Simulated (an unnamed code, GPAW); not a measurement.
## A K chain with a Se atom on top of one atom: transmission at several levels

How well does a K chain with a Se atom on top of one atom conduct at low bias, and how far do basis and functional move the answer?

Method: unnamed-code plane waves; Landauer transmission by layers, zero bias, in the first sound run; inputs show where later runs differ, in GPAW 26.7.0 and the unnamed code.

**1. The starting structure**

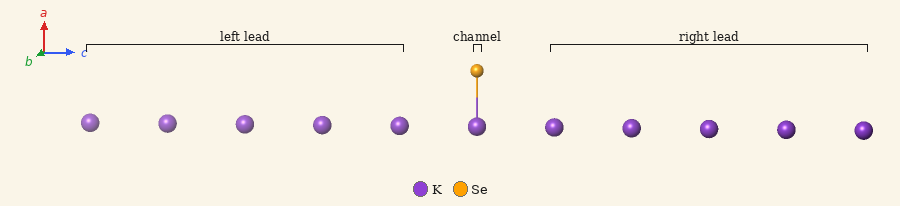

The cell as given, from the side, with the c axis across the page (potassium purple, selenium orange).

The cell holds 12 atoms: 11 K and 1 Se. Cell: a = 9.000 Å, b = 9.000 Å, c = 45.100 Å, α = 90.0°, β = 90.0°, γ = 90.0°. Regions: left lead, 5 atoms (5 K); channel, 2 atoms (1 K and 1 Se); right lead, 5 atoms (5 K). Vacuum lies along a and b. The structure is stacked along c, and the current runs across the ab planes.

**2. Plane-wave reference (LDA)**

Plane waves give the reference curve, free of the bias of atom-centred orbitals.

File input.yaml:

```yaml
crystal:
  lattice:
    - [9.0, 0.0, 0.0]
    - [0.0, 9.0, 0.0]
    - [0.0, 0.0, 45.1]
  atoms:
    - { symbol: K, position: [0.5, 0.5, 0.0454545455] }
    - { symbol: K, position: [0.5, 0.5, 0.1363636364] }
    - { symbol: K, position: [0.5, 0.5, 0.2272727273] }
    - { symbol: K, position: [0.5, 0.5, 0.3181818182] }
    - { symbol: K, position: [0.5, 0.5, 0.4090909091] }
    - { symbol: K, position: [0.5, 0.5, 0.5] }
    - { symbol: Se, position: [0.827144444, 0.5, 0.5] }
    - { symbol: K, position: [0.5, 0.5, 0.5909090909] }
    - { symbol: K, position: [0.5, 0.5, 0.6818181818] }
    - { symbol: K, position: [0.5, 0.5, 0.7727272727] }
    - { symbol: K, position: [0.5, 0.5, 0.8636363636] }
    - { symbol: K, position: [0.5, 0.5, 0.9545454545] }
kpoints:
  mp_grid: { grid: [1, 1, 2] }
hamiltonian:
  xc: lda
scf:
  occupations: { method: fermi_dirac, width: 0.1 }
output:
  transmission:
    leads: [[0, 1]]
    e_range: [-2, 2]
    de: 0.05
    kmesh: [1, 1]
    reduced_basis: true
  write_potential: true
  write_density: true
  volumetric_format: npy
```

Launch:

```bash
$ dft run input.yaml --threads 2 --pin off --max-ram 4096MiB --backend cpu --events-out ev --progress --plain --runs-dir out
```

Numbers of over 12 decimals in the logs are rounded to 6 here.

The program printed:

```text
Engine: dft, aarch64-unknown-linux-gnu
Pseudopotentials: kind: paw
Pseudopotential: K, paw, valence charge 9, recommended cutoff 420 eV (normal), K.paw
Pseudopotential: Se, paw, valence charge 16, recommended cutoff 420 eV (normal), Se.paw
Functional definition: SPW92
  exchange = slater_x
  correlation = pw_c
Crystal: 12 atoms, lattice volume = 3653.100 Å³
Basis set: ecut = 420 eV, 71395 PW (Γ)
Bands: 70, of which v1, the nominal top of the filled ones, is band 58 counted from 1 (57 counted from 0)
Symmetry: 4 space group operations
Space group: Pmm2 (ITA 25), of the structure as read, at distance tolerance 1.5e-4 Å
k-points: 2
Non-local potential: K, projectors of the file, l = 0: 3, l = 1: 2, l = 2: 2
Non-local potential: Se, projectors of the file, l = 0: 2, l = 1: 2, l = 2: 3, l = 3: 1
PAW form: soft (Blöchl's): semilocal exchange-correlation on the pseudo side does not see the compensation charge
PAW frozen core: K, regenerated for the run's functional, and the local potential with it (the file was generated under x = pbe(κ = 0.804, μ = 0.219515), c = pbe(β = 0.066725))
PAW frozen core: Se, regenerated for the run's functional, and the local potential with it (the file was generated under x = pbe(κ = 0.804, μ = 0.219515), c = pbe(β = 0.066725))
PAW one-centre angular grid: K, 110 points (default); XC on 64 Gauss nodes
PAW one-centre angular grid: Se, 590 points (default); XC on 64 Gauss nodes
Initial density: superposition of atomic densities (neutral atoms: chi_scale 0, normalization atom), corrected by the library's trained network
Initial wavefunctions: pseudopotential atomic-orbital guess
Functional: x = slater, c = lda
SCF iter   1: F=—  HF=-21836.836529 eV  |F-HF|=—  |Δ(HF+E_count)|=         —  Δρ=4.37e-3  dr2=2.02e1  ethr=1.77e-3  ⟨swp⟩=14.5  Hψ=750  notcnv=0  defer=2
preconditioner: auto → LDOS  [metal: Δε(μ)=0.039 eV  Ē_g=1.554 eV  σ=0.100 eV  W_gap=0.10  n_scr=202 (ndim 8)  ℏωp=2.4 eV  f_vac=0.599  D(μ)=16.95/eV (n_scr^D=48)  β→1.0]
SCF iter   2: F=—  HF=-21836.353380 eV  |F-HF|=—  |Δ(HF+E_count)|=   4.83e-1  Δρ=1.37e-3  dr2=1.79e-1  ethr=1.77e-3  ⟨swp⟩=4.5  Hψ=238  notcnv=0  defer=4
SCF iter   3: F=—  HF=-21836.348898 eV  |F-HF|=—  |Δ(HF+E_count)|=   4.48e-3  Δρ=1.20e-3  dr2=6.48e-2  ethr=1.55e-4  ⟨swp⟩=2.5  Hψ=248  notcnv=0
SCF iter   4: F=—  HF=-21836.334176 eV  |F-HF|=—  |Δ(HF+E_count)|=   1.47e-2  Δρ=2.43e-4  dr2=8.48e-3  ethr=5.63e-5  ⟨swp⟩=2.0  Hψ=235  notcnv=0
SCF iter   5: F=—  HF=-21836.333693 eV  |F-HF|=—  |Δ(HF+E_count)|=   4.83e-4  Δρ=5.68e-5  dr2=2.91e-4  ethr=7.37e-6  ⟨swp⟩=3.0  Hψ=159  notcnv=0
SCF iter   6: F=—  HF=-21836.333694 eV  |F-HF|=—  |Δ(HF+E_count)|=   1.03e-6  Δρ=2.66e-5  dr2=1.30e-4  ethr=2.53e-7  ⟨swp⟩=2.5  Hψ=266  notcnv=0
SCF iter   7: F=—  HF=-21836.333687 eV  |F-HF|=—  |Δ(HF+E_count)|=   6.50e-6  Δρ=9.35e-6  dr2=1.32e-5  ethr=1.13e-7  ⟨swp⟩=2.0  Hψ=254  notcnv=0
SCF iter   8: F=—  HF=-21836.334093 eV  |F-HF|=—  |Δ(HF+E_count)|=   4.06e-4  Δρ=2.69e-6  dr2=9.06e-7  ethr=1.14e-8  ⟨swp⟩=2.0  Hψ=262  notcnv=0
SCF iter   9: F=-21836.334093 eV  HF=-21836.334093 eV  |F-HF|=9.24e-9  |Δ(HF+E_count)|=   3.69e-8  Δρ=7.78e-7  dr2=6.16e-8  ethr=8.70e-11  ⟨swp⟩=59.5  Hψ=813  notcnv=0
SCF 1 converged in 9 iterations: F = -21836.334093 eV  dr2 = 6.16e-8
  greatest PAW one-centre occupation: 1.000 electrons in one spin orbital (limit 2), on the Se atom at site 6 (counted from 0), in its partial waves of l = 2
transmission: 7 of 63 steps passed
transmission: 13 of 63 steps passed
[...]
transmission: 63 of 63 steps passed
WARN: The input density's exchange-correlation potential varies sharply where the density is thin. Do not read a vacuum level from v_tot or v_xc, or from such a field of the output density. On a cell that repeats whose density bears no net charge and no dipole along the vacuum's axis use v_es (v_loc + v_h of the components); under efield.dipole_correction with no amplitude use v_es + v_field, which holds any external [...]
SCF converged after 9 iterations
Free energy (F): -21836.334093 eV
Harris-Foulkes:  -21836.334093 eV  (|F-HF|=9.24e-9)
Internal energy: -21835.912536 eV  (E = F + TS)
E sigma→0 (E₀):  -21836.123314 eV
Entropy (-TS):   -0.421557 eV (-35.130 meV/atom)
Fermi energy:    -1.800796 eV
--- Per-component energies (eV) ---
  E_band       = -2454.436969
  E_kinetic    = 2879.446873
  E_local      = -19143.745690  (includes V_loc(G=0)·N_el)
  E_nonlocal   = -414.392201
  E_hartree    = 8104.751407
  E_xc         = -1539.097168
  E_vxc        = -1861.802970  (∫ρ·V_xc dr)
  E_paw        = -9997.207440  (= ΣΔE_a)
  E_vpaw       = -123.457789  (= ΣTr[D̂ρ^β])
  E_aug_tail   = -0.000638  (compensation charges beyond the density's cutoff)
  E_ewald      = -1730.717539
  E_core_change = 5.049862  (= ΣΔE_core)
  E_smearing   = -0.421557  (= −TS)
  E_closure    = -0.000000  (closes the sum)
  Σ components = -21836.334093   (vs F -21836.334093, Δ=0.00e0)
--- Band table (eV) ---
  k-point 0: bands = [... 54 lower, -2.1988, -2.0051, -1.9848, -1.8799, -1.5749, -1.4286, -0.9814, -0.9047, ... 8 higher]
  k-point 1: bands = [... 54 lower, -2.1337, -2.0611, -1.9848, -1.8122, -1.6690, -1.2932, -1.1743, -0.6451, ... 8 higher]
--- Transmission ---
  basis      : 717 plane waves across, 63 finite elements along
  points     : 1, standing for a mesh of 1 x 1
  energies   : 81 from -2.000000 to 2.000000 eV about the Fermi level, 0.050000 eV apart; the leads are filled to 0.000000 eV, and channels, transmission and decay are at 0.000000 eV
  crystal 0  : K1, at the sites [0, 1], period 4.1000 Å, over 41.00 Å; its Hamiltonian steps by up to 11.1 meV
    offset         : up to 0.0000 Å between an atom of the period and one for which it stands
    channels       : 1.000000e0 a spin
    conductance    : none, the energies end too early or step too widely for 300 K: set another output.transmission.e_range or a lower de, or, where they end at an eighth of basis.ecutwfc, a higher one
  junction   : crystal 0 to crystal 0, 0.00 to 41.00 Å
    transmission   : 2.608063e-1 a spin
    conductance    : none, the energies end too early or step too widely for 300 K: set another output.transmission.e_range or a lower de, or, where they end at an eighth of basis.ecutwfc, a higher one
```

Run time: 35 min. Hardware: 2 threads of Arm Neoverse V2, shared host; peak memory 3.1 GiB; 65 min of CPU time.

In the SCF lines HF is the Harris–Foulkes energy and dr2 the Hartree energy of the density residual, in eV; the loop may stop once dr2 is under the threshold and the program's other checks hold. Hψ counts applications of the Hamiltonian.

This step gave:

```yaml
free_energy: -21836.3341 eV
smearing_term_ts: 0.4216 eV
symmetry_operations: 4
lead_level: 0 eV from the Fermi level
transmission_at_the_fermi_level_one_spin: 0.2608
open_channels_of_the_lead_at_the_fermi_level_one_spin: 1
step_of_the_potential_along_the_lead: 11.1 meV
offset_of_the_lead: 0 Å
```

One spin. Transmission, zone mean against energy, zero at the Fermi level:

```tsv
energy (eV)	transmission, zone mean
-2.0000	0
-1.7500	0
-1.5000	0
-1.2500	0
-1.0000	0
-0.7500	0
-0.5500	0.798
-0.5000	0.640
-0.4000	0.964
-0.2500	0.275
0.0000	0.261
0.2500	0.362
0.5000	0.552
0.7500	0.772
1.0000	0.923
1.2500	0.995
1.3000	0.999
1.5000	0.928
1.7500	7.9e-4
2.0000	0.796
```

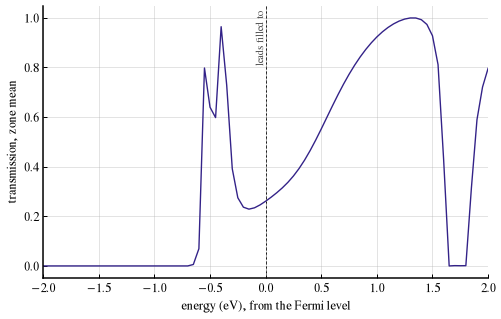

Transmission, zone mean, plotted against energy.

One spin. The open channels, zone mean by energy, zero at the Fermi level:

```tsv
energy (eV)	open channels, zone mean
-0.7500	0
-0.5000	1
-0.2500	1
0.0000	1
0.2500	1
0.5000	1
0.7500	1
1.0000	1
1.2500	1
1.5000	1
1.7500	2
2.0000	4
```

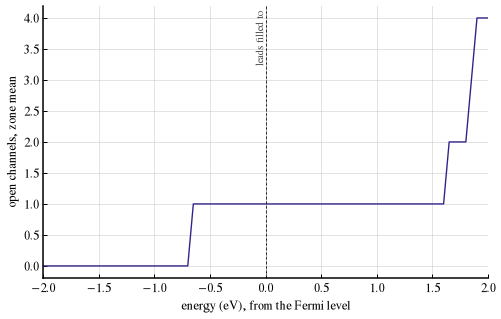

Open channels, zone mean, plotted against energy.

Crystal 0, spin -, k parallel (0, 0); distinct values, listed up to 1.5 1/Å. Table of Im kz of the slowest decaying states by energy, zero at the Fermi level:

```tsv
energy (eV)	decay 1 (Å⁻¹)	decay 2 (Å⁻¹)	decay 3 (Å⁻¹)	decay 4 (Å⁻¹)
-2.0000	0.505	0.899	1.05	1.07
-1.7500	0.459	0.869	1.02	1.03
-1.5000	0.406	0.837	0.988	0.999
-1.2500	0.341	0.805	0.954	0.962
-1.0000	0.258	0.772	0.919	0.923
-0.7500	0.123	0.737	0.882	0.883
-0.5000	0.702	0.839	0.843	0.992
-0.2500	0.664	0.793	0.803	0.958
0.0000	0.625	0.744	0.760	0.921
0.2500	0.583	0.689	0.715	0.883
0.5000	0.538	0.630	0.666	0.844
0.7500	0.489	0.562	0.614	0.802
1.0000	0.434	0.482	0.556	0.757
1.2500	0.369	0.382	0.492	0.710
1.5000	0.236	0.290	0.417	0.658
1.7500	0.0181	0.175	0.325	0.602
2.0000	0.192	0.539	0.656	0.738
```

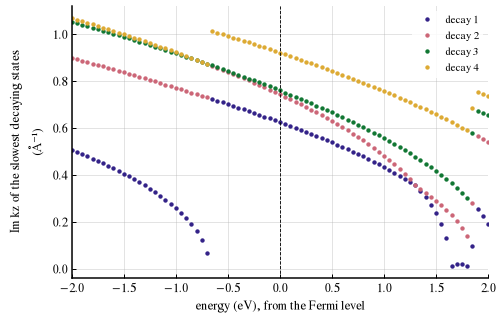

Im kz of the slowest decaying states against energy.

Crystal 0, spin -, k parallel (0, 0). Table of Re kz of states that move upwards by energy, zero at the Fermi level:

```tsv
energy (eV)	channel 1 (Å⁻¹)	channel 2 (Å⁻¹)	channel 3 (Å⁻¹)	channel 4 (Å⁻¹)
-1.000	-	-	-	-
-0.500	0.195	-	-	-
0.000	0.387	-	-	-
0.500	0.518	-	-	-
1.000	0.628	-	-	-
1.500	0.729	-	-	-
2.000	-0.718	0.156	0.388	0.388
```

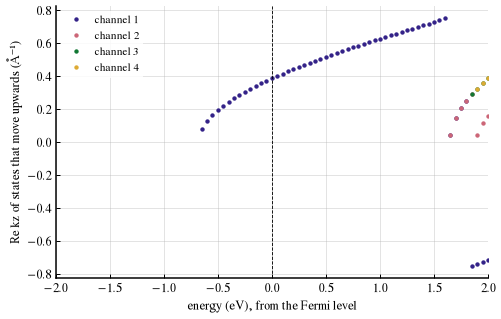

Re kz of states that move upwards against energy.

The electrostatic potential energy of an electron (with the applied field's), less the Fermi level, planar mean oscillates, so the rows of the table below give means over windows of 4.09 Å about each position, cut where the curve ends. Its maxima inside the range that stand out by 2 % of the span (Å: eV): 4.1: 2.64, 8.2: 2.65, 12.4: 2.63, 16.3: 2.74, 21.0: 3.40, 24.1: 3.40, 28.8: 2.74, 32.7: 2.63, 36.9: 2.65, 41.0: 2.64. Its minima: 2.1: 0.871, 6.2: 0.875, 10.3: 0.853, 14.4: 0.926, 18.5: 1.01, 22.6: 1.14, 26.6: 1.01, 30.7: 0.926, 34.8: 0.853, 38.9: 0.875, 43.0: 0.871.

Table of electrostatic potential energy of an electron (with the applied field's), less the Fermi level, planar mean by z; means over each step:

```tsv
z (Å)	electrostatic potential energy of an electron (with the applied field's), less the Fermi level, planar mean (eV)
2.04	1.99
6.13	2.00
10.22	1.98
14.31	2.05
18.41	2.20
22.49	2.62
26.59	2.22
30.67	2.05
34.77	1.98
38.86	2.00
42.95	1.98
```

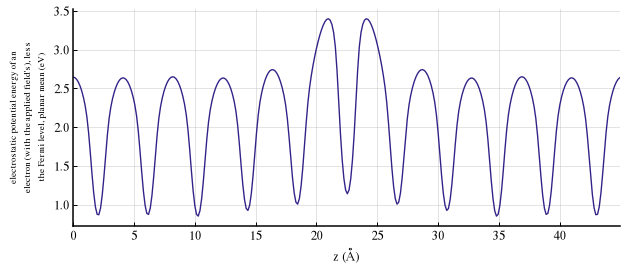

Electrostatic potential energy of an electron (with the applied field's), less the Fermi level, planar mean, plotted against z.

The valence density, planar mean oscillates, so the rows of the table below give means over windows of 4.09 Å about each position, cut where the curve ends. Its maxima inside the range that stand out by 2 % of the span (Å: e/Å³): 2.1: 0.0873, 6.2: 0.0876, 10.3: 0.0877, 14.4: 0.0879, 18.5: 0.0874, 22.6: 0.331, 26.6: 0.0874, 30.7: 0.0879, 34.8: 0.0877, 38.9: 0.0876, 43.0: 0.0873. Its minima: 4.1: 0.00381, 8.2: 0.00389, 12.3: 0.00372, 16.5: 0.00394, 20.2: 0.00294, 24.9: 0.00294, 28.6: 0.00394, 32.8: 0.00372, 36.9: 0.00389, 41.0: 0.00381.

The valence density, planar mean by z; means over each step:

```tsv
z (Å)	valence density, planar mean (e/Å³)
2.04	0.0272
6.13	0.0272
10.22	0.0271
14.31	0.0272
18.41	0.0266
22.49	0.0766
26.59	0.0266
30.67	0.0272
34.77	0.0271
38.86	0.0272
42.95	0.0273
```

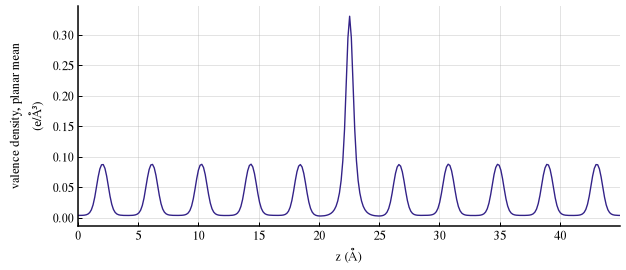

Valence density, planar mean, plotted against z.

T at the Fermi level is 0.261 of 1 open channels a spin.

**3. Double-zeta polarised basis**

Localised orbitals split the wire into layers that couple to their neighbours alone, which is what the Green's function method needs; double zeta with polarisation is the usual level for numbers.

This step: GPAW LCAO, PAW setups; Landauer transmission from Green's functions with principal layers (ASE), zero bias (GPAW 26.7.0).

File run.py:

```python
import json
import numpy as np
from ase import Atoms
from ase.transport.calculators import TransportCalculator
from gpaw import GPAW, FermiDirac
from gpaw.lcao.tools import get_lcao_hamiltonian
from scipy.linalg import eigh

# The junction with lead layers at both ends, along the third cell vector
device = Atoms(
    ['K', 'K', 'K', 'K', 'K', 'K', 'Se', 'K', 'K', 'K', 'K', 'K'],
    positions=[
        [4.50000, 4.50000, 2.05000],
        [4.50000, 4.50000, 6.15000],
        [4.50000, 4.50000, 10.25000],
        [4.50000, 4.50000, 14.35000],
        [4.50000, 4.50000, 18.45000],
        [4.50000, 4.50000, 22.55000],
        [7.44430, 4.50000, 22.55000],
        [4.50000, 4.50000, 26.65000],
        [4.50000, 4.50000, 30.75000],
        [4.50000, 4.50000, 34.85000],
        [4.50000, 4.50000, 38.95000],
        [4.50000, 4.50000, 43.05000]],
    cell=[[9.0, 0.0, 0.0], [0.0, 9.0, 0.0], [0.0, 0.0, 45.1]],
    pbc=True)

# One principal layer of the lead: the first 3 atoms of the device
lead = Atoms(
    ['K', 'K', 'K'],
    positions=[
        [4.50000, 4.50000, 2.05000],
        [4.50000, 4.50000, 6.15000],
        [4.50000, 4.50000, 10.25000]],
    cell=[[9.0, 0.0, 0.0], [0.0, 9.0, 0.0], [0.0, 0.0, 12.3]],
    pbc=True)

settings = dict(mode='lcao', basis='dzp', xc='PBE', h=0.2,
                occupations=FermiDirac(0.1), maxiter=250,
                mixer=dict(beta=0.1, nmaxold=8, weight=100.0),
                convergence=dict(density=0.0001))
energies = np.arange(-2, 2 + 1e-9, 0.05)
eta = 0.0001
n1, n2 = 1, 1
# k and -k transmit alike, so half of the mesh across the current serves
mesh = [(i, j) for i in range(n1) for j in range(n2) if (i, j) <= (-i % n1, -j % n2)]
weights = np.array([1 if (i, j) == (-i % n1, -j % n2) else 2 for i, j in mesh]) / (n1 * n2)

# [... helper functions left out ...]
fermi_lead = ground_state(lead, (1, 1, 9), 'lead.txt')
fermi_device = ground_state(device, (1, 1, 2), 'device.txt')
# [... loop over the mesh left out, but for ...]
        # Shift the lead onto the potential of the device's first layer
        shift = ((H[:, 0, 0] - H0[:, 0, 0]) / S0[0, 0]).real.mean()
# [...]
kT = 8.617333e-5 * 200
bias = [0.1, 0.2, 0.5, 1.0, 1.5, 2.0]
# [... integrals and printing left out ...]
```

Launch:

```bash
$ OMP_NUM_THREADS=1 OPENBLAS_NUM_THREADS=2 python run.py
```

The program printed:

```text
basis functions: device 222, principal layer 57
Fermi level: lead -1.7160 eV, device -1.7722 eV; lead shifted by -0.0024 eV
largest coupling past the next layer 3.36e-07 eV, largest misfit of the first layer 0.018 eV
  E-E_F (eV)   T (one spin)  [channel counts left out]
    -2.000    2.9869e-11
    -1.950    2.9672e-11
    -1.900    2.9472e-11
    -1.850    2.9270e-11
    -1.800    2.9065e-11
    -1.750    2.8858e-11
    -1.700    2.8649e-11
    -1.650    2.8438e-11
    -1.600    2.8226e-11
    -1.550    2.8012e-11
    -1.500    2.7798e-11
    -1.450    2.7585e-11
    -1.400    2.7372e-11
    -1.350    2.7161e-11
    -1.300    2.6955e-11
    -1.250    2.6754e-11
[...]
1.650    1.9140e-01
     1.700    4.9434e-02
     1.750    2.5231e-02
     1.800    2.2600e-02
     1.850    2.4573e-02
     1.900    2.9110e-02
     1.950    3.5453e-02
     2.000    4.2482e-02
conductance at 200 K: 0.31768 G0 a cell; thermopower -7.066 uV/K
current from the zero-bias T(E) at 0.1 V: 2.4634 uA
current from the zero-bias T(E) at 0.2 V: 4.9408 uA
current from the zero-bias T(E) at 0.5 V: 12.793 uA
current from the zero-bias T(E) at 1.0 V: 35.532 uA
current from the zero-bias T(E) at 1.5 V: 57.131 uA
current from the zero-bias T(E) at 2.0 V: 76.001 uA
```

This step gave:

| Item | Value |
| --- | --- |
| conductance | 0.3177 G₀ |
| thermopower | -7.066 μV/K |
| largest coupling past the next principal layer | 3.36e-7 eV |
| largest misfit of the first principal layer | 0.01820 eV |
| shift that aligns the lead | -0.002424 eV |
| basis functions of the junction | 222 |
| basis functions of a principal layer | 57 |
| transmission at the Fermi level (one spin) | 0.3174 |

One spin. Transmission, zone mean against energy, zero at the Fermi level:

```tsv
energy (eV)	transmission, zone mean
-2.0000	3.0e-11
-1.7500	2.9e-11
-1.5000	2.8e-11
-1.2500	2.7e-11
-1.0000	2.6e-11
-0.7500	2.7e-11
-0.6000	0.951
-0.5000	0.698
-0.4500	0.976
-0.2500	0.264
0.0000	0.317
0.2500	0.462
0.5000	0.708
0.7500	0.930
1.0000	0.998
1.2500	0.930
1.5000	0.479
1.6500	0.191
1.7500	0.0252
2.0000	0.0425
```

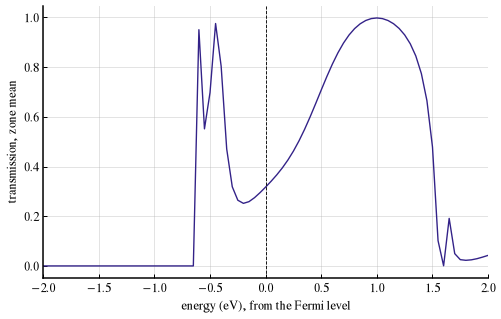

Transmission, zone mean, plotted against energy.

Not self-consistent under bias; the bias window is split evenly. Current through one cell, from the zero-bias transmission against bias:

```tsv
bias (V)	current through one cell, from the zero-bias transmission (μA)
0.100	2.46
0.200	4.94
0.500	12.8
1.000	35.5
1.500	57.1
2.000	76.0
```

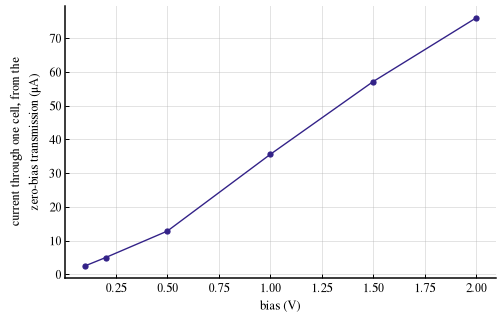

Current through one cell, from the zero-bias transmission, plotted against bias.

Transmission of the three most open eigenchannels against energy, zero at the Fermi level:

```tsv
energy (eV)	channel 1	channel 2	channel 3
-1.000	2.6e-11	0	0
-0.500	0.698	2.2e-11	0
0.000	0.317	1.7e-11	0
0.500	0.708	1.3e-11	0
1.000	0.998	8.5e-12	0
1.500	0.479	4.1e-12	0
2.000	0.0218	0.0207	6.4e-6
```

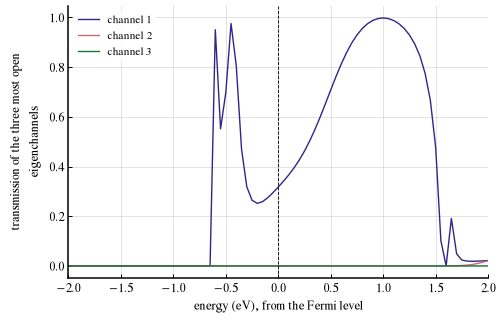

Transmission of the three most open eigenchannels, plotted against energy.

At the Fermi level T is 0.317 against 0.261 in plane waves, which used another functional. Couplings past the next layer reach 3.4e-7 eV, small enough to drop; the matrix elements of the cell's first layer differ from the bulk lead's by up to 0.018 eV. That layer keeps its own values in the calculation, and only beyond it is the lead taken as perfect. The Fermi levels of lead and junction count from different zeros of potential, one for each periodic cell; with both set to zero, the small remaining shift is what aligns them. By hand: G = 0.3177 × 77.48 μS = 24.6 μS, a resistance of 40.6 kΩ; at 0.1 V a linear junction would pass 2.46 μA, and the integral over the bias window gives 2.46 μA. Mott's formula, S = -(π²/3)(k_B²T/e) d ln T/dE, has the prefactor 4.89 μV/K·eV at 200 K; T = 0.2951 at -0.05 eV and 0.3411 at 0.05 eV give a slope of 1.45 per eV and S = -7.08 μV/K, beside -7.07 μV/K from the thermal integral, which interpolates the same grid.

(Part 1 of 2 ends here.)

[Logs are printed without paths, hosts, clocks, repeated set-up lines and the standing remarks that a program may print on its own settings, such as how far it seeks lower states.]

[Hosts, paths, dates, database ids (printed as entryN), source tags and the programs' standing remarks are cut or masked in the printed files.]
